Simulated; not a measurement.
# C10H8O3: relaxing the atoms and harmonic vibrations

Aim: for C10H8O3, 3 runs in a chain (relaxing the atoms and harmonic vibrations).

Computed with an electronic-structure code (DFT PBE+D3(BJ), Gaussian basis def2-SVP, and further levels as typed in the inputs, unless a step's input says otherwise).

## (1) The starting structure

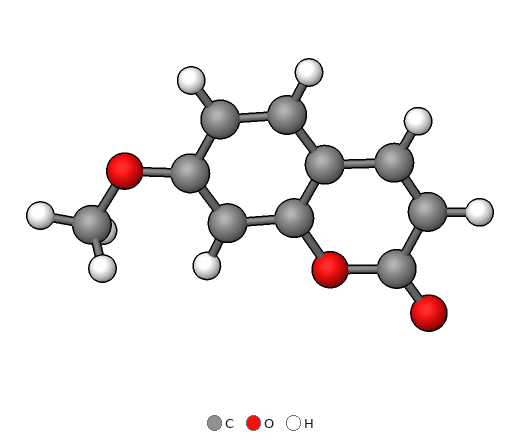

Start, viewed from a chosen angle; carbon grey, oxygen red, hydrogen white.

Structure file:

```xyz
21

C     3.6045    0.5507   -0.6409
O     2.8893   -0.6673   -0.4713
C     1.5445   -0.5677   -0.2439
C     0.8874   -1.7939   -0.0845
C    -0.4905   -1.8480    0.1544
C    -1.2256   -0.6669    0.2361
C    -2.6578   -0.6618    0.4820
C    -3.3089    0.5034    0.5499
C    -2.6297    1.8005    0.3840
O    -3.2598    2.8495    0.4527
O    -1.2617    1.7692    0.1501
C    -0.5616    0.5473    0.0760
C     0.8121    0.6148   -0.1627
H     3.2458    1.1000   -1.5176
H     4.6557    0.2998   -0.8123
H     3.5522    1.1679    0.2620
H     1.4578   -2.7184   -0.1475
H    -0.9704   -2.8159    0.2736
H    -3.1781   -1.6049    0.6072
H    -4.3757    0.5515    0.7314
H     1.2707    1.5900   -0.2785
```

## (2) Relaxing the atoms: C10H8O3

input.yaml

```yaml
relax:
  f_tol: 0.01
  max_steps: 200
crystal:
  periodic: [false, false, false]
  atoms:
    - { symbol: C, position_ang: [3.60451, 0.550702, -0.640933] }
    - { symbol: O, position_ang: [2.889308, -0.66734, -0.471322] }
    - { symbol: C, position_ang: [1.544515, -0.567685, -0.243894] }
    - { symbol: C, position_ang: [0.887396, -1.793893, -0.084486] }
    - { symbol: C, position_ang: [-0.490536, -1.847976, 0.154431] }
    - { symbol: C, position_ang: [-1.225625, -0.666947, 0.23607] }
    - { symbol: C, position_ang: [-2.657849, -0.661774, 0.482048] }
    - { symbol: C, position_ang: [-3.308946, 0.503407, 0.549871] }
    - { symbol: C, position_ang: [-2.629702, 1.800539, 0.384044] }
    - { symbol: O, position_ang: [-3.259792, 2.849507, 0.452671] }
    - { symbol: O, position_ang: [-1.261742, 1.769194, 0.15008] }
    - { symbol: C, position_ang: [-0.561585, 0.547276, 0.075965] }
    - { symbol: C, position_ang: [0.812127, 0.614834, -0.162739] }
    - { symbol: H, position_ang: [3.245793, 1.100029, -1.517646] }
    - { symbol: H, position_ang: [4.655737, 0.299811, -0.812326] }
    - { symbol: H, position_ang: [3.552157, 1.167949, 0.26202] }
    - { symbol: H, position_ang: [1.457764, -2.718379, -0.147532] }
    - { symbol: H, position_ang: [-0.970366, -2.815947, 0.273566] }
    - { symbol: H, position_ang: [-3.178113, -1.604891, 0.607158] }
    - { symbol: H, position_ang: [-4.375708, 0.551549, 0.73141] }
    - { symbol: H, position_ang: [1.270658, 1.590035, -0.278456] }
basis:
  gaussian: { orbitals: def2-SVP }
hamiltonian:
  xc: pbe
  dispersion: d3bj
```

On the command line:

```console
$ dft run input.yaml --threads 2 --pin off --max-ram 6144MiB --backend cpu --events-out ev --progress --plain --runs-dir out
```

What it wrote (excerpt; [...] marks lines left out):

```text
Warning: RAYON_NUM_THREADS=2 ignored (pool sized by the plan → 2); use --threads N
[...]
Functional definition: PBE
[...]
2473 factors; their error is unknown
[...]
mean field -16609.56536816 eV, -610.3902689120 hartree, gradient 4.9e-5 eV, S^2 0.000000; 0 other end points of the search recorded, 0 dependent functions left out
[...]
reference -16609.56541008 eV, -610.3902704525 hartree; 46, 46 occupied and 176, 176 virtual orbitals, 2473 factors
relax step   1: F+E_penalty+E_count = -16610.21370706 eV  Δ(F+E_penalty+E_count) = +0.000e0 eV  max|allowed force component| = 1.625e0 eV/Å  Δτ_max = 0.0000 Å  (34 SCF iters, accepted)
[...]
relax step   6: F+E_penalty+E_count = -16610.43809430 eV  Δ(F+E_penalty+E_count) = -3.158e-5 eV  max|allowed force component| = 5.355e-2 eV/Å  Δτ_max = 0.0016 Å  (37 SCF iters, accepted)
[...]
relax step   7: F+E_penalty+E_count = -16610.43811774 eV  Δ(F+E_penalty+E_count) = -2.344e-5 eV  max|allowed force component| = 4.093e-3 eV/Å  Δτ_max = 0.0009 Å  (37 SCF iters, accepted)
2473 factors; their error is unknown
mean field -16609.79181524 eV, -610.3985906888 hartree, gradient 1.9e-5 eV, S^2 0.000000; 1 other end points of the search recorded, 0 dependent functions left out
[...]
reference -16609.79185741 eV, -610.3985922386 hartree; 46, 46 occupied and 176, 176 virtual orbitals, 2473 factors
Total energy: -16610.43815991 eV, -610.4223434175 hartree
[...]
Atom 4 at    -0.469908    -1.887453     0.152383 Å, force     0.000975    -0.000091    -0.000171 eV/Å
Atom 5 at    -1.242405    -0.700945     0.240247 Å, force    -0.001119     0.000847     0.000174 eV/Å
Atom 6 at    -2.657945    -0.663357     0.482247 Å, force     0.000877     0.000359    -0.000168 eV/Å
Atom 7 at    -3.326457     0.527999     0.552043 Å, force    -0.000012     0.001434    -0.000001 eV/Å
Atom 8 at    -2.643424     1.805435     0.386173 Å, force    -0.000748     0.002851    -0.000129 eV/Å
Atom 9 at    -3.131347     2.912924     0.428095 Å, force     0.001882    -0.004093    -0.000116 eV/Å
Atom 10 at    -1.246132     1.719096     0.149147 Å, force     0.002014    -0.003786    -0.000173 eV/Å
Atom 11 at    -0.574016     0.541909     0.078187 Å, force     0.000291     0.002828    -0.000146 eV/Å
Atom 12 at     0.808912     0.608495    -0.162163 Å, force    -0.002465     0.000880     0.000388 eV/Å
Atom 13 at     3.216282     1.150317    -1.515200 Å, force     0.000281     0.000178    -0.000682 eV/Å
Atom 14 at     4.645289     0.298360    -0.810248 Å, force    -0.000128     0.000287     0.000015 eV/Å
Atom 15 at     3.522737     1.217895     0.266403 Å, force     0.000481     0.000224     0.000535 eV/Å
Atom 16 at     1.505352    -2.752860    -0.154499 Å, force     0.000136     0.000048    -0.000026 eV/Å
Atom 17 at    -0.974911    -2.857778     0.276013 Å, force    -0.000158    -0.000246     0.000039 eV/Å
Atom 18 at    -3.198731    -1.614936     0.611317 Å, force    -0.000353    -0.000072     0.000051 eV/Å
Atom 19 at    -4.407500     0.588758     0.735635 Å, force    -0.000503    -0.000804     0.000130 eV/Å
Atom 20 at     1.263733     1.599510    -0.277949 Å, force     0.000254     0.000060    -0.000046 eV/Å
Dipole moment:     0.596475    -0.649377    -0.077974 e Å
```

It took 74 s on 2 threads of Arm Neoverse V1, shared host; peak memory 0.38 GiB.

The steps of the relaxation:

```
step  energy from step 1 (eV)  largest force component (eV/Å)
   1                   0.0000                          1.6252
   2                  -0.1637                          1.0825
   3                  -0.2193                          0.4273
   4                  -0.2236                          0.0841
   5                  -0.2244                          0.0449
   6                  -0.2244                          0.0535
   7                  -0.2244                          0.0041
```

Step 1 is the start.

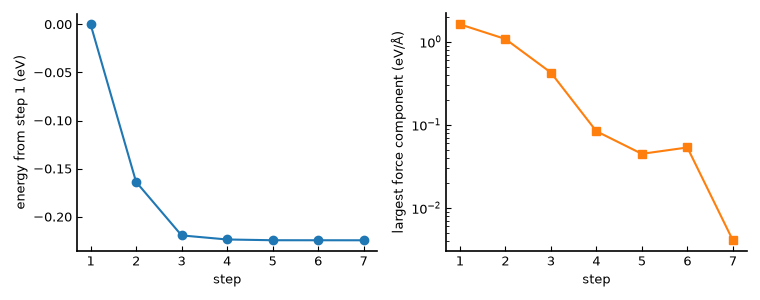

Energy and largest force along the relaxation.

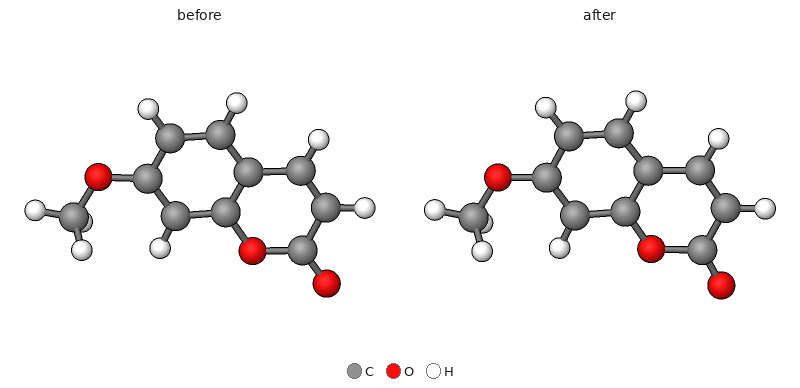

The structure before (left) and after (right) the relaxation, drawn at the same scale.

Before: Bond lengths (14 of 22 bonds, heavy atoms first): C1–O2 1.423 Å, O2–C3 1.368 Å, C3–C4 1.400 Å, C4–C5 1.400 Å, C5–C6 1.394 Å, C6–C7 1.453 Å, C7–C8 1.336 Å, C8–C9 1.474 Å, C9–O10 1.226 Å, C9–O11 1.388 Å, C6–C12 1.393 Å, O11–C12 1.410 Å, C3–C13 1.393 Å, C12–C13 1.396 Å. Angles (14 of 35 angles, heavy atoms first): C1–O2–C3 116.9°, O2–C3–C4 114.6°, O2–C3–C13 126.0°, C4–C3–C13 119.3°, C3–C4–C5 121.0°, C4–C5–C6 119.8°, C5–C6–C7 122.2°, C5–C6–C12 118.7°, C7–C6–C12 119.1°, C6–C7–C8 119.5°, C7–C8–C9 122.5°, C8–C9–O10 120.7°, C8–C9–O11 117.0°, O10–C9–O11 122.4°.

After: Bond lengths (14 of 22 bonds, heavy atoms first): C1–O2 1.418 Å, O2–C3 1.354 Å, C3–C4 1.421 Å, C4–C5 1.388 Å, C5–C6 1.419 Å, C6–C7 1.437 Å, C7–C8 1.368 Å, C8–C9 1.458 Å, C9–O10 1.211 Å, C9–O11 1.420 Å, C6–C12 1.420 Å, O11–C12 1.357 Å, C3–C13 1.406 Å, C12–C13 1.405 Å. Angles (14 of 35 angles, heavy atoms first): C1–O2–C3 118.6°, O2–C3–C4 115.6°, O2–C3–C13 124.1°, C4–C3–C13 120.3°, C3–C4–C5 119.9°, C4–C5–C6 121.3°, C5–C6–C7 124.7°, C5–C6–C12 117.9°, C7–C6–C12 117.4°, C6–C7–C8 120.9°, C7–C8–C9 121.9°, C8–C9–O10 127.5°, C8–C9–O11 115.3°, O10–C9–O11 117.3°.

## (3) Relaxing the atoms: B3LYP+D3(BJ), Gaussian basis def2-TZVP

It takes the final geometry of step 2.

input.yaml

```yaml
relax:
  f_tol: 0.001
  max_steps: 200
crystal:
  periodic: [false, false, false]
  atoms:
    - { symbol: C, position_ang: [3.5890503, 0.57519604, -0.63906534] }
    - { symbol: O, position_ang: [2.87929822, -0.64118091, -0.47084322] }
    - { symbol: C, position_ang: [1.54541679, -0.58647376, -0.24352062] }
    - { symbol: C, position_ang: [0.89670741, -1.84091139, -0.08440123] }
    - { symbol: C, position_ang: [-0.46990765, -1.88745315, 0.15238297] }
    - { symbol: C, position_ang: [-1.24240482, -0.70094488, 0.24024687] }
    - { symbol: C, position_ang: [-2.65794535, -0.66335738, 0.48224709] }
    - { symbol: C, position_ang: [-3.32645735, 0.52799904, 0.55204337] }
    - { symbol: C, position_ang: [-2.64342441, 1.80543499, 0.38617305] }
    - { symbol: O, position_ang: [-3.13134668, 2.91292423, 0.42809458] }
    - { symbol: O, position_ang: [-1.24613166, 1.71909643, 0.14914717] }
    - { symbol: C, position_ang: [-0.5740162, 0.54190929, 0.07818711] }
    - { symbol: C, position_ang: [0.80891179, 0.60849504, -0.16216331] }
    - { symbol: H, position_ang: [3.21628194, 1.1503167, -1.51519976] }
    - { symbol: H, position_ang: [4.64528853, 0.29836023, -0.8102482] }
    - { symbol: H, position_ang: [3.52273671, 1.21789511, 0.26640258] }
    - { symbol: H, position_ang: [1.5053523, -2.75285966, -0.15449909] }
    - { symbol: H, position_ang: [-0.97491103, -2.85777796, 0.27601333] }
    - { symbol: H, position_ang: [-3.19873114, -1.6149363, 0.61131666] }
    - { symbol: H, position_ang: [-4.40749954, 0.58875844, 0.73563479] }
    - { symbol: H, position_ang: [1.26373285, 1.59950984, -0.27794879] }
basis:
  gaussian: { orbitals: def2-TZVP }
hamiltonian:
  xc: { name: B3LYP }
  dispersion: d3bj
```

On the command line:

```console
$ dft run input.yaml --threads 2 --pin off --max-ram 6144MiB --backend cpu --events-out ev --progress --plain --runs-dir out
```

What it wrote (excerpt; [...] marks lines left out):

```text
Warning: RAYON_NUM_THREADS=2 ignored (pool sized by the plan → 2); use --threads N
[...]
Functional definition: B3LYP
[...]
2605 factors; their error is unknown
[...]
mean field -16647.52635981 eV, -611.7853096245 hartree, gradient 1.6e-5 eV, S^2 0.000000; 0 other end points of the search recorded, 0 dependent functions left out
[...]
reference -16647.52672515 eV, -611.7853230505 hartree; 46, 46 occupied and 405, 405 virtual orbitals, 2605 factors
relax step   1: F+E_penalty+E_count = -16648.62962788 eV  Δ(F+E_penalty+E_count) = +0.000e0 eV  max|allowed force component| = 9.687e-1 eV/Å  Δτ_max = 0.0000 Å  (37 SCF iters, accepted)
[...]
relax step   7: F+E_penalty+E_count = -16648.73839925 eV  Δ(F+E_penalty+E_count) = -6.322e-6 eV  max|allowed force component| = 2.075e-3 eV/Å  Δτ_max = 0.0007 Å  (36 SCF iters, accepted)
[...]
Atom 11 at    -0.568198     0.530501     0.077608 Å, force    -0.000077    -0.000219     0.000013 eV/Å
Atom 12 at     0.799842     0.600443    -0.160317 Å, force     0.000492    -0.000495    -0.000062 eV/Å
Atom 13 at     3.197162     1.138973    -1.499361 Å, force     0.000163     0.000152     0.000071 eV/Å
Atom 14 at     4.604927     0.300119    -0.803337 Å, force    -0.000002     0.000299    -0.000009 eV/Å
Atom 15 at     3.499531     1.205639     0.258767 Å, force     0.000129     0.000143    -0.000133 eV/Å
Atom 16 at     1.478844    -2.723912    -0.151049 Å, force    -0.000062     0.000050     0.000009 eV/Å
Atom 17 at    -0.964177    -2.823631     0.272877 Å, force     0.000035     0.000040    -0.000009 eV/Å
Atom 18 at    -3.170469    -1.591917     0.605602 Å, force     0.000059     0.000056    -0.000001 eV/Å
Atom 19 at    -4.363687     0.579330     0.728493 Å, force     0.000023     0.000278    -0.000023 eV/Å
Atom 20 at     1.253118     1.572327    -0.275119 Å, force    -0.000170     0.000021     0.000028 eV/Å
Dipole moment:     0.582042    -0.747408    -0.071767 e Å
```

Wall time 6.7 min (2 threads of Arm Neoverse V1, shared host); peak memory 1.6 GiB.

The steps of the relaxation:

```csv
step,energy from step 1 (eV),largest force component (eV/Å)
1,0.0000,0.9687
2,-0.0987,0.2720
3,-0.1080,0.1922
4,-0.1085,0.1215
5,-0.1088,0.0109
6,-0.1088,0.0123
7,-0.1088,0.0021
8,-0.1088,0.0009
```

Step 1 is the start.

Before: Bond lengths (14 of 22 bonds, heavy atoms first): C1–O2 1.418 Å, O2–C3 1.354 Å, C3–C4 1.421 Å, C4–C5 1.388 Å, C5–C6 1.419 Å, C6–C7 1.437 Å, C7–C8 1.368 Å, C8–C9 1.458 Å, C9–O10 1.211 Å, C9–O11 1.420 Å, C6–C12 1.420 Å, O11–C12 1.357 Å, C3–C13 1.406 Å, C12–C13 1.405 Å. Angles (14 of 35 angles, heavy atoms first): C1–O2–C3 118.6°, O2–C3–C4 115.6°, O2–C3–C13 124.1°, C4–C3–C13 120.3°, C3–C4–C5 119.9°, C4–C5–C6 121.3°, C5–C6–C7 124.7°, C5–C6–C12 117.9°, C7–C6–C12 117.4°, C6–C7–C8 120.9°, C7–C8–C9 121.9°, C8–C9–O10 127.5°, C8–C9–O11 115.3°, O10–C9–O11 117.3°.

After: Bond lengths (14 of 22 bonds, heavy atoms first): C1–O2 1.421 Å, O2–C3 1.352 Å, C3–C4 1.406 Å, C4–C5 1.374 Å, C5–C6 1.405 Å, C6–C7 1.430 Å, C7–C8 1.348 Å, C8–C9 1.451 Å, C9–O10 1.201 Å, C9–O11 1.397 Å, C6–C12 1.400 Å, O11–C12 1.358 Å, C3–C13 1.390 Å, C12–C13 1.390 Å. Angles (14 of 35 angles, heavy atoms first): C1–O2–C3 118.6°, O2–C3–C4 115.6°, O2–C3–C13 124.0°, C4–C3–C13 120.4°, C3–C4–C5 119.8°, C4–C5–C6 121.2°, C5–C6–C7 124.6°, C5–C6–C12 117.9°, C7–C6–C12 117.6°, C6–C7–C8 121.0°, C7–C8–C9 121.5°, C8–C9–O10 126.7°, C8–C9–O11 115.9°, O10–C9–O11 117.4°.

## (4) Harmonic vibrations

It takes the final geometry of step 3.

input.yaml

```yaml
crystal:
  periodic: [false, false, false]
  atoms:
    - { symbol: C, position_ang: [3.56882191, 0.58148053, -0.63581217] }
    - { symbol: O, position_ang: [2.85724222, -0.63707636, -0.46722654] }
    - { symbol: C, position_ang: [1.52601284, -0.58247314, -0.24035328] }
    - { symbol: C, position_ang: [0.88468229, -1.82373361, -0.08299596] }
    - { symbol: C, position_ang: [-0.46810536, -1.86880512, 0.15136224] }
    - { symbol: C, position_ang: [-1.23083628, -0.69237774, 0.23793071] }
    - { symbol: C, position_ang: [-2.63997291, -0.65518375, 0.47885625] }
    - { symbol: C, position_ang: [-3.30102208, 0.51759316, 0.54807732] }
    - { symbol: C, position_ang: [-2.61518845, 1.78527088, 0.38206376] }
    - { symbol: O, position_ang: [-3.10878638, 2.87918008, 0.42548675] }
    - { symbol: O, position_ang: [-1.23974102, 1.70825268, 0.14844601] }
    - { symbol: C, position_ang: [-0.56819799, 0.53050126, 0.07760822] }
    - { symbol: C, position_ang: [0.79984239, 0.60044269, -0.16031691] }
    - { symbol: H, position_ang: [3.19716197, 1.13897334, -1.49936113] }
    - { symbol: H, position_ang: [4.60492709, 0.30011858, -0.80333663] }
    - { symbol: H, position_ang: [3.49953122, 1.2056389, 0.25876672] }
    - { symbol: H, position_ang: [1.47884415, -2.72391161, -0.15104862] }
    - { symbol: H, position_ang: [-0.96417651, -2.82363094, 0.27287731] }
    - { symbol: H, position_ang: [-3.17046875, -1.59191655, 0.60560212] }
    - { symbol: H, position_ang: [-4.36368723, 0.57932989, 0.72849257] }
    - { symbol: H, position_ang: [1.25311791, 1.57232684, -0.27511872] }
basis:
  gaussian: { orbitals: def2-TZVP }
hamiltonian:
  xc: { name: B3LYP }
  dispersion: d3bj
phonons: {}
```

On the command line:

```console
$ dft run input.yaml --threads 2 --pin off --max-ram 6144MiB --backend cpu --events-out ev --progress --plain --runs-dir out
```

What it wrote (excerpt; [...] marks lines left out):

```text
Warning: RAYON_NUM_THREADS=2 ignored (pool sized by the plan → 2); use --threads N
[...]
[... 1 set-up line as earlier in the session ...]
[...]
2605 factors; their error is unknown
[...]
mean field -16647.62599262 eV, -611.7889710628 hartree, gradient 1.6e-5 eV, S^2 0.000000; 0 other end points of the search recorded, 0 dependent functions left out
[...]
mean field -16647.62586626 eV, -611.7889664190 hartree, gradient 8.0e-6 eV, S^2 0.000000; 0 other end points of the search recorded, 0 dependent functions left out
[...]
mean field -16647.62576482 eV, -611.7889626911 hartree, gradient 7.9e-6 eV, S^2 0.000000; 0 other end points of the search recorded, 0 dependent functions left out
[...]
mean field -16647.62586121 eV, -611.7889662336 hartree, gradient 8.0e-6 eV, S^2 0.000000; 0 other end points of the search recorded, 0 dependent functions left out
[...]
mean field -16647.62597938 eV, -611.7889705761 hartree, gradient 8.0e-6 eV, S^2 0.000000; 0 other end points of the search recorded, 0 dependent functions left out
[...]
mean field -16647.62586174 eV, -611.7889662527 hartree, gradient 8.0e-6 eV, S^2 0.000000; 0 other end points of the search recorded, 0 dependent functions left out
[...]
mean field -16647.62587775 eV, -611.7889668413 hartree, gradient 8.0e-6 eV, S^2 0.000000; 0 other end points of the search recorded, 0 dependent functions left out
[...]
mean field -16647.62592243 eV, -611.7889684831 hartree, gradient 8.0e-6 eV, S^2 0.000000; 0 other end points of the search recorded, 0 dependent functions left out
[...]
mean field -16647.62581621 eV, -611.7889645796 hartree, gradient 8.0e-6 eV, S^2 0.000000; 0 other end points of the search recorded, 0 dependent functions left out
[...]
[...]
```

## (5) More of the same log: n-vib

Output, continued (excerpt; [...] marks lines left out):

```text
mean field -16647.62597493 eV, -611.7889704127 hartree, gradient 8.0e-6 eV, S^2 0.000000; 0 other end points of the search recorded, 0 dependent functions left out
[...]
mean field -16647.62597619 eV, -611.7889704589 hartree, gradient 8.0e-6 eV, S^2 0.000000; 0 other end points of the search recorded, 0 dependent functions left out
[...]
mean field -16647.62576866 eV, -611.7889628323 hartree, gradient 8.0e-6 eV, S^2 0.000000; 0 other end points of the search recorded, 0 dependent functions left out
[...]
mean field -16647.62578911 eV, -611.7889635838 hartree, gradient 8.0e-6 eV, S^2 0.000000; 0 other end points of the search recorded, 0 dependent functions left out
[...]
Atom 11 at    -0.568198     0.530501     0.077608 Å, force    -0.000068    -0.000216     0.000011 eV/Å
Atom 12 at     0.799842     0.600443    -0.160317 Å, force     0.000495    -0.000491    -0.000063 eV/Å
Atom 13 at     3.197162     1.138973    -1.499361 Å, force     0.000151     0.000146     0.000079 eV/Å
Atom 14 at     4.604927     0.300119    -0.803337 Å, force    -0.000002     0.000298    -0.000009 eV/Å
Atom 15 at     3.499531     1.205639     0.258767 Å, force     0.000115     0.000136    -0.000136 eV/Å
Atom 16 at     1.478844    -2.723912    -0.151049 Å, force    -0.000061     0.000050     0.000009 eV/Å
Atom 17 at    -0.964177    -2.823631     0.272877 Å, force     0.000038     0.000039    -0.000010 eV/Å
Atom 18 at    -3.170469    -1.591917     0.605602 Å, force     0.000065     0.000054    -0.000002 eV/Å
Atom 19 at    -4.363687     0.579330     0.728493 Å, force     0.000024     0.000282    -0.000024 eV/Å
Atom 20 at     1.253118     1.572327    -0.275119 Å, force    -0.000173     0.000015     0.000029 eV/Å
Dipole moment:     0.582042    -0.747408    -0.071767 e Å
[...]
```

It took 71 min on 2 threads of Arm Neoverse V1, shared host; peak memory 1.6 GiB.

Harmonic frequencies from the force constants, with rigid motions projected out (i: imaginary):

| mode | cm⁻¹ |
| --- | --- |
| 1 | 81 |
| 2 | 96 |
| 3 | 142 |
| 4 | 181 |
| 5 | 221 |
| 6 | 265 |
| 7 | 289 |
| 8 | 316 |
| 9 | 418 |
| 10 | 425 |
| 11 | 470 |
| 12 | 471 |
| 13 | 486 |
| 14 | 548 |
| 15 | 629 |
| 16 | 652 |
| 17 | 697 |
| 18 | 701 |
| 19 | 771 |
| 20 | 772 |
| 21 | 823 |
| 22 | 830 |
| 23 | 858 |
| 24 | 872 |
| 25 | 896 |
| 26 | 951 |
| 27 | 1000 |
| 28 | 1009 |
| 29 | 1057 |
| 30 | 1097 |
| 31 | 1144 |
| 32 | 1173 |
| 33 | 1178 |
| 34 | 1205 |
| 35 | 1236 |
| 36 | 1261 |
| 37 | 1292 |
| 38 | 1316 |
| 39 | 1384 |
| 40 | 1433 |
| 41 | 1463 |
| 42 | 1482 |
| 43 | 1496 |
| 44 | 1506 |
| 45 | 1545 |
| 46 | 1589 |
| 47 | 1656 |
| 48 | 1664 |
| 49 | 1806 |
| 50 | 3019 |
| 51 | 3079 |
| 52 | 3145 |
| 53 | 3170 |
| 54 | 3180 |
| 55 | 3210 |
| 56 | 3223 |
| 57 | 3233 |

## (6) Summary of results

| step | level | energy above the lowest (eV) | charge | 2S+1 typed | ⟨S²⟩ | dipole (D) | time |
| --- | --- | --- | --- | --- | --- | --- | --- |
| 2 | PBE+D3(BJ), Gaussian basis def2-SVP | n/a | 0 | 1 | 0.00 | 4.25 | 74 s |
| 3 | B3LYP+D3(BJ), Gaussian basis def2-TZVP | 0.000 | 0 | 1 | 0.00 | 4.56 | 6.7 min |
| 4 | B3LYP+D3(BJ), Gaussian basis def2-TZVP | 0.000 | 0 | 1 | 0.00 | 4.56 | 71 min |

Energies compare only among runs of one formula, size, charge, level and basis; each such set counts from its lowest member.

```
                     quantity            value
harmonic frequencies (step 4)  81 to 3233 cm⁻¹
   zero-point energy (step 4)         4.346 eV
```

What this shows: In step 4 all modes are real: a minimum.
